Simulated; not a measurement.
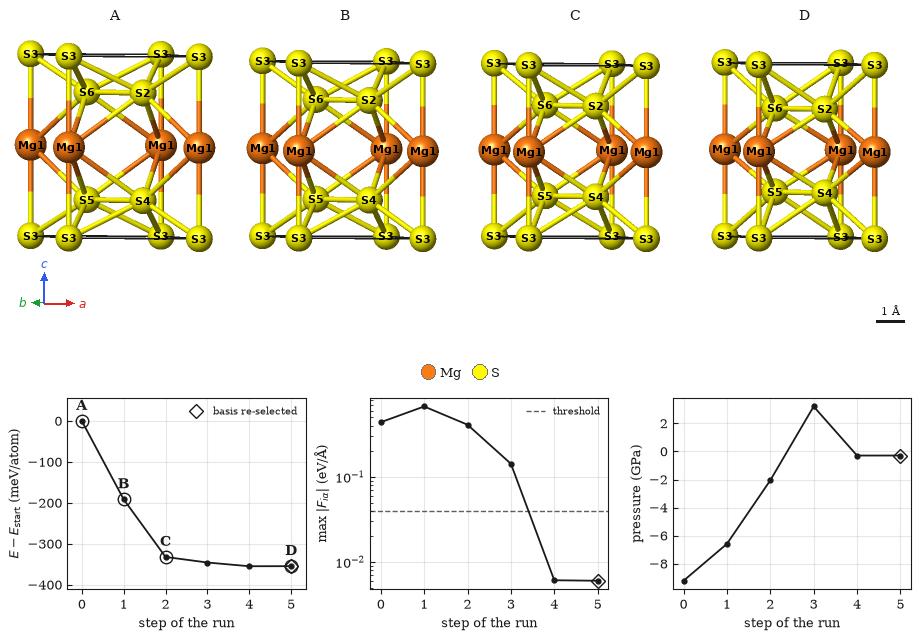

Frames of a relaxation of crystalline MgS₅ (a generated structure, set up in P6/mmm) (coarse preliminary run), marked on the history of the run. Style: ball-and-stick. Shown: the cell of the calculation, from a free direction.

Level of theory: DFT PBE, scalar-relativistic, plane waves, PAW.

Input
```yaml
crystal:
  lattice:
    - [4.91903053, 0.0, 0.0]
    - [-2.45951526, 4.2600054, 0.0]
    - [0.0, 0.0, 6.67734179]
  atoms:
    - { symbol: Mg, position: [0.0, 0.0, 0.5] }
    - { symbol: S, position: [0.66666667, 0.33333333, 0.79599494] }
    - { symbol: S, position: [0.0, 0.0, 0.0] }
    - { symbol: S, position: [0.66666667, 0.33333333, 0.20400506] }
    - { symbol: S, position: [0.33333333, 0.66666667, 0.20400506] }
    - { symbol: S, position: [0.33333333, 0.66666667, 0.79599494] }
basis:
  ecutwfc: 420
kpoints:
  mp_grid: { grid: [6, 6, 4] }
hamiltonian:
  xc: pbe
scf:
  occupations: { method: gaussian, width: 0.1 }
  lower_state_search: "off"
output:
  forces: true
  stress: true
  eigenvalues: true
relax:
  adjacent_minimum: "off"
  f_tol: 0.04
  max_steps: 70
  cell: { stress_tol: 0.4 }
```

Run as
```bash
dft run input.yaml --threads 1 --pin off --max-ram 2560MiB --backend cpu --events-out ev --progress --plain --runs-dir out
```

> What happens along the run?

After 4 accepted moves (5 points after the start) the energy has fallen by 354 meV per atom. The largest force component goes from 0.44 to 0.006 eV/Å. Pressure: −9.21 GPa at the start and −0.29 GPa at the end. At 1 point the geometry stayed and the basis and grid were re-selected for the new cell (energy shift of 0.2 meV per atom at most each time). The largest moves relative to the cell, 0.35 Å, are those of S2, S4, S5 and S6. S2 goes along −c. Mg stays in place. Cell: a = b 4.919 → 4.365 Å (−11.3 %), c 6.677 → 6.371 Å (−4.6 %). Volume −24.9 %. Among the contacts that change: S2–S4 2.724 → 3.296 Å, Mg1–S2 3.460 → 2.952 Å, S2–S6 2.840 → 2.520 Å, Mg1–S3 3.339 → 3.185 Å. The space group stays P6/mmm (No. 191). Cost: 29 s on 1 thread of Arm Neoverse V1, on a shared host, peak memory 0.38 GiB. Energy changes below include the shifts from bases selected anew. From step 0 to 1: S atoms move most (0.07 Å), volume −13.1 %, energy −191 meV per atom. From step 1 to 2: S atoms move most (0.14 Å), volume −11.2 %, energy −141 meV per atom. From step 2 to 5: S atoms move most (0.13 Å), volume −2.7 %, energy −22.5 meV per atom.

| step | E − E(0), meV/atom | largest force component, eV/Å | pressure, GPa | volume, Å³/atom | note |
| --- | --- | --- | --- | --- | --- |
| 0 | 0.00 | 0.4386 | -9.21 | 23.321 |  |
| 1 | -191.36 | 0.6719 | -6.58 | 20.261 |  |
| 2 | -331.94 | 0.4101 | -2.06 | 18.000 |  |
| 3 | -345.54 | 0.1427 | 3.21 | 16.773 |  |
| 4 | -354.60 | 0.0061 | -0.29 | 17.517 |  |
| 5 | -354.45 | 0.0060 | -0.29 | 17.517 | same geometry, new basis |
